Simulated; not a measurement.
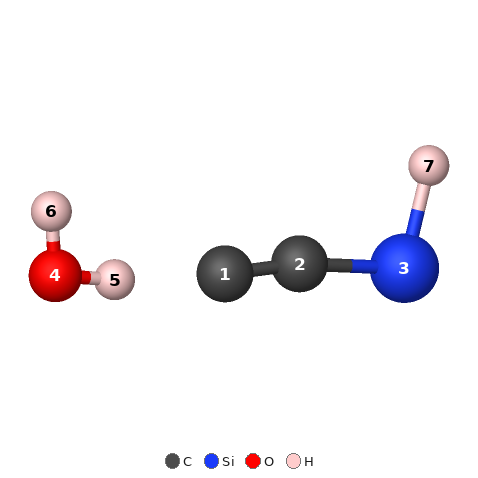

State: charge −1, singlet. The computed structure is the end point of a PBE0-D4/def2-TZVPD optimisation. No frequency run is at hand to confirm it as a minimum.

List the bonds and their lengths.

```tsv
bond	length (Å)
C1–C2	1.253
C2–Si3	1.776
Si3–H7	1.547
O4–H5	1.005
O4–H6	0.959
```

Time and hardware: the PBE0-D4/def2-TZVPD run behind this (7 atoms in its input) took 46 s (wall time) on 2 threads of Arm Neoverse V1. The host was shared, so the time is rough. The program was a development build.
